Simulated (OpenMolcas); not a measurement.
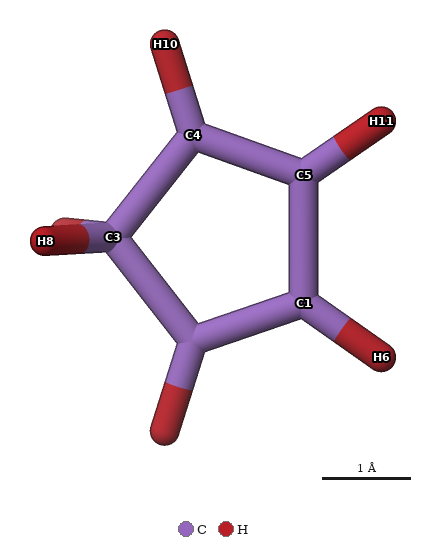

The input geometry (stick view, seen at a tilt; atoms are numbered from 1 in the order of the input). Bond lengths as drawn: C–C 1.34 to 1.49 Å and C–H 1.08 to 1.10 Å.

**Spin-orbit calculation of C₅H₆ (part 1 of 3)**

System: C₅H₆, SMILES C1=CCC=C1.
Method: CASSCF/ANO-XS-VDZ, DKH2 (OpenMolcas 26.06).

The geometry comes from this level: PBE0-D4/def2-TZVP.

Input file:
```
* C5H6 CASSCF

&gateway
  basisset
  C.ANO-XS-VDZ....
  C1 -1.190900 0.435600 -0.253200 angstrom
  C2 -0.728000 0.015400 0.934400 angstrom
  C3 0.696000 -0.404800 0.781800 angstrom
  C4 0.975900 -0.162000 -0.664000 angstrom
  C5 -0.129400 0.325400 -1.248800 angstrom
  End of Basis
  basisset
  H.ANO-XS-VDZ....
  H6 -2.189500 0.800700 -0.455900 angstrom
  H7 -1.275300 -0.023600 1.866100 angstrom
  H8 0.845500 -1.456900 1.058000 angstrom
  H9 1.366100 0.173100 1.432000 angstrom
  H10 1.927600 -0.357200 -1.138600 angstrom
  H11 -0.232600 0.597500 -2.291400 angstrom
  End of Basis
  finite
  amfi
  angmom=0.0 0.0 0.0

&seward
  relativistic=R02E00

&rasscf
  fileorb=$CurrDir/step2.RasOrb
  spin=1
  nactel=2 0 0
  inactive=17
  ras2=2
  orblisting=Nothing
>>> COPY $Project.JobIph JOB001

&rasscf
  fileorb=$CurrDir/step2.RasOrb
  spin=3
  nactel=2 0 0
  inactive=17
  ras2=2
  orblisting=Nothing
>>> COPY $Project.JobIph JOB002

&rassi
  nrofjobiphs=2 all
  spinorbit
  socoupling=0
```

Hardware: 1 thread of AMD EPYC (Zen 3), 192 GiB of memory available, shared host.

Launched with:
```bash
export MOLCAS_MEM=1860
pymolcas step4.inp > step4.log
```

What the program printed:
```
--- Start Module: gateway ---

                                              &GATEWAY

                       available to each process: 1.9 GB of memory, 1 thread

++    Symmetry information:
      ---------------------

                    Character Table for C1

                             E
                    a        1  x, y, xy, Rz, z, xz, Ry, yz, Rx, I
--

++    Basis set information:
      ----------------------

      Basis set label: C.ANO-XS...3S2P.

      Electronic valence basis set:
      ------------------
      Associated Effective Charge   6.000000 au
      Associated Actual Charge      6.000000 au
      Nuclear Model: Finite nucleus - Gaussian distribution
        Gaussian exponent, Xi/bohr**(-2):  6.80775E+08

      Shell  nPrim  nBasis  Cartesian Spherical Contaminant
         s       8       3        X
         p       4       2        X

      Basis set label: H.ANO-XS...2S.

      Electronic valence basis set:
      ------------------
      Associated Effective Charge   1.000000 au
      Associated Actual Charge      1.000000 au
      Nuclear Model: Finite nucleus - Gaussian distribution
        Gaussian exponent, Xi/bohr**(-2):  2.12482E+09

      Shell  nPrim  nBasis  Cartesian Spherical Contaminant
         s       4       2        X
--

++    Molecular structure info:
      -------------------------

                    ************************************************
                    **** Cartesian Coordinates / bohr, angstrom ****
                    ************************************************

     Center  Label                x              y              z                     x              y              z
        1      C1              -2.250475       0.823165      -0.478479             -1.190900       0.435600      -0.253200
        2      C2              -1.375721       0.029102       1.765760             -0.728000       0.015400       0.934400
        3      C3               1.315249      -0.764961       1.477388              0.696000      -0.404800       0.781800
        4      C4               1.844184      -0.306136      -1.254778              0.975900      -0.162000      -0.664000
        5      C5              -0.244531       0.614917      -2.359890             -0.129400       0.325400      -1.248800
        6      H6              -4.137555       1.513104      -0.861526             -2.189500       0.800700      -0.455900
        7      H7              -2.409968      -0.044598       3.526418             -1.275300      -0.023600       1.866100
        8      H8               1.597763      -2.753142       1.999330              0.845500      -1.456900       1.058000
        9      H9               2.581555       0.327112       2.706088              1.366100       0.173100       1.432000
       10      H10              3.642636      -0.675010      -2.151642              1.927600      -0.357200      -1.138600
       11      H11             -0.439550       1.129111      -4.330118             -0.232600       0.597500      -2.291400

                    ***************************************
                    *    InterNuclear Distances / bohr    *
                    ***************************************

               1 C1            2 C2            3 C3            4 C4            5 C5            6 H6
    1 C1       0.000000
    2 C2       2.536206        0.000000
    3 C3       4.365999        2.820463        0.000000
    4 C4       4.317892        4.427620        2.820465        0.000000
    5 C5       2.758059        4.317842        4.365968        2.536205        0.000000
    6 H6       2.045437        4.090553        6.355563        6.264621        4.267022        0.000000
    7 H7       4.100932        2.043285        4.312156        6.405158        6.306560        4.966392
    8 H8       5.808480        4.078853        2.074874        4.078944        5.808672        7.699301
    9 H9       5.808274        4.078364        2.075056        4.078379        5.808074        7.699408
   10 H10      6.306565        6.405132        4.312155        2.043248        4.100895        8.184352
   11 H11      4.267104        6.264676        6.355624        4.090610        2.045539        5.084666

               7 H7            8 H8            9 H9           10 H10          11 H11
    7 H7       0.000000
    8 H8       5.072486        0.000000
    9 H9       5.072121        3.309881        0.000000
   10 H10      8.322968        5.072545        5.072246        0.000000
   11 H11      8.184455        7.699640        7.699252        4.966373        0.000000

                    *******************************************
                    *    InterNuclear Distances / angstrom    *
                    *******************************************

               1 C1            2 C2            3 C3            4 C4            5 C5            6 H6
    1 C1       0.000000
    2 C2       1.342102        0.000000
    3 C3       2.310387        1.492525        0.000000
    4 C4       2.284930        2.342996        1.492526        0.000000
    5 C5       1.459502        2.284904        2.310371        1.342102        0.000000
    6 H6       1.082399        2.164628        3.363219        3.315095        2.258011        0.000000
    7 H7       2.170120        1.081260        2.281895        3.389463        3.337288        2.628101
    8 H8       3.073715        2.158436        1.097976        2.158484        3.073817        4.074295
    9 H9       3.073606        2.158177        1.098072        2.158185        3.073500        4.074351
   10 H10      3.337290        3.389450        2.281894        1.081241        2.170100        4.330973
   11 H11      2.258054        3.315124        3.363252        2.164658        1.082452        2.690689

               7 H7            8 H8            9 H9           10 H10          11 H11
    7 H7       0.000000
    8 H8       2.684244        0.000000
    9 H9       2.684051        1.751514        0.000000
   10 H10      4.404325        2.684275        2.684117        0.000000
   11 H11      4.331027        4.074474        4.074269        2.628091        0.000000

                    **************************************
                    *    Valence Bond Angles / degree    *
                    **************************************
                          Atom centers                 Phi
                      2 C2       1 C1       5 C5       109.22
                      2 C2       1 C1       6 H6       126.12
                      5 C5       1 C1       6 H6       124.66
                      1 C1       2 C2       3 C3       109.07
                      1 C1       2 C2       7 H7       126.81
                      3 C3       2 C2       7 H7       124.12
                      2 C2       3 C3       4 C4       103.42
                      2 C2       3 C3       8 H8       111.96
                      2 C2       3 C3       9 H9       111.93
                      4 C4       3 C3       8 H8       111.96
                      4 C4       3 C3       9 H9       111.93
                      8 H8       3 C3       9 H9       105.80
                      3 C3       4 C4       5 C5       109.07
                      3 C3       4 C4      10 H10      124.12
                      5 C5       4 C4      10 H10      126.81
                      1 C1       5 C5       4 C4       109.22
                      1 C1       5 C5      11 H11      124.66
                      4 C4       5 C5      11 H11      126.12

           ***************************************************************
           *              Valence Dihedral Angles / degree               *
           ***************************************************************
                    Atom centers                       Phi1     Phi2     Theta
           5 C5       1 C1       2 C2       7 H7        109.22   126.81   179.99
           6 H6       1 C1       2 C2       7 H7        126.12   126.81    -0.01
           2 C2       1 C1       5 C5       4 C4        109.22   109.22     0.02
           2 C2       1 C1       5 C5      11 H11       109.22   124.66   180.00
           6 H6       1 C1       5 C5      11 H11       124.66   124.66    -0.00
           3 C3       2 C2       1 C1       5 C5        109.07   109.22    -0.03
           3 C3       2 C2       1 C1       6 H6        109.07   126.12   179.97
           1 C1       2 C2       3 C3       4 C4        109.07   103.42     0.03
           1 C1       2 C2       3 C3       8 H8        109.07   111.96  -120.69
           1 C1       2 C2       3 C3       9 H9        109.07   111.93   120.70
           7 H7       2 C2       3 C3       8 H8        124.12   111.96    59.29
           7 H7       2 C2       3 C3       9 H9        124.12   111.93   -59.32
           4 C4       3 C3       2 C2       7 H7        103.42   124.12  -179.99
           2 C2       3 C3       4 C4       5 C5        103.42   109.07    -0.02
           2 C2       3 C3       4 C4      10 H10       103.42   124.12  -180.00
           8 H8       3 C3       4 C4      10 H10       111.96   124.12   -59.28
           9 H9       3 C3       4 C4      10 H10       111.93   124.12    59.33
           5 C5       4 C4       3 C3       8 H8        109.07   111.96   120.70
           5 C5       4 C4       3 C3       9 H9        109.07   111.93  -120.69
           3 C3       4 C4       5 C5      11 H11       109.07   126.12  -179.97
          10 H10      4 C4       5 C5      11 H11       126.81   126.12     0.01
           4 C4       5 C5       1 C1       6 H6        109.22   124.66  -179.98
           1 C1       5 C5       4 C4       3 C3        109.22   109.07    -0.00
           1 C1       5 C5       4 C4      10 H10       109.22   126.81   179.98
--

            Nuclear Potential Energy            157.41391229 au

--- Stop Module: gateway /rc=_RC_ALL_IS_WELL_ ---

--- Start Module: seward ---

                                              &SEWARD

                       available to each process: 1.9 GB of memory, 1 thread

               SEWARD will generate:
                  Multipole Moment integrals up to order  2
                  Kinetic Energy integrals
                  Nuclear Attraction integrals (finite nuclei - Gaussian type)
                  One-Electron Hamiltonian integrals
                  Velocity integrals
                  Relativistic Douglas-Kroll-Hess integrals:
                    - Parametrization         : EXP
                    - DKH order of Hamiltonian: 2
                    - DKH order of Properties : 0
                         - multipole moment operators
                         - electric potential operators
                         - contact operators
                  Orbital angular momentum around (  0.0000   0.0000   0.0000 )
                  Velocity quadrupole around ( -0.1165   0.0643  -0.1409 )
                  Atomic mean-field integrals
                  Two-Electron Repulsion integrals

                   Integrals are discarded if absolute value <: 1.00E-14
                   Integral cutoff threshold is set to       <: 1.00E-16

            Nuclear Potential Energy            157.41391229 au

      Basis set specifications :
      Symmetry species         a
      Basis functions           57

--- Stop Module: seward /rc=_RC_ALL_IS_WELL_ ---
--- Module seward spent 2 seconds ---

--- Start Module: rasscf ---

                                              &RASSCF

                       available to each process: 1.9 GB of memory, 1 thread

      Header of the ONEINT file:
      --------------------------

      OrdInt status: non-squared

      Cartesian coordinates in angstrom:
      -----------------------------------------------------
      No.  Label        X            Y            Z
      -----------------------------------------------------
       1   C1        -1.19090000   0.43560000  -0.25320000
       2   C2        -0.72800000   0.01540000   0.93440000
       3   C3         0.69600000  -0.40480000   0.78180000
       4   C4         0.97590000  -0.16200000  -0.66400000
       5   C5        -0.12940000   0.32540000  -1.24880000
       6   H6        -2.18950000   0.80070000  -0.45590000
       7   H7        -1.27530000  -0.02360000   1.86610000
       8   H8         0.84550000  -1.45690000   1.05800000
       9   H9         1.36610000   0.17310000   1.43200000
      10   H10        1.92760000  -0.35720000  -1.13860000
      11   H11       -0.23260000   0.59750000  -2.29140000
      -----------------------------------------------------
      Nuclear repulsion energy =  157.41391229

++    Wave function specifications:
      -----------------------------

      Number of closed shell electrons          34
      Number of electrons in active shells       2
      Max number of holes in RAS1 space          0
      Max nr of electrons in RAS3 space          0
      Number of inactive orbitals               17
      Number of active orbitals                  2
      Number of secondary orbitals              38
      Spin quantum number                      0.0
      State symmetry                             1
--

++    Orbital specifications:
      -----------------------

      Symmetry species                           1
                                                 a
      Frozen orbitals                            0
      Inactive orbitals                         17
      Active orbitals                            2
      RAS1 orbitals                              0
      RAS2 orbitals                              2
      RAS3 orbitals                              0
      Secondary orbitals                        38
      Deleted orbitals                           0
      Number of basis functions                 57
--

++    CI expansion specifications:
      ----------------------------
```

Run time: the OpenMolcas run behind this (11 atoms in its input) needed 7.5 s of wall time on one thread of AMD EPYC 7R43 (Zen 3). The machine was shared, so the time is rough.
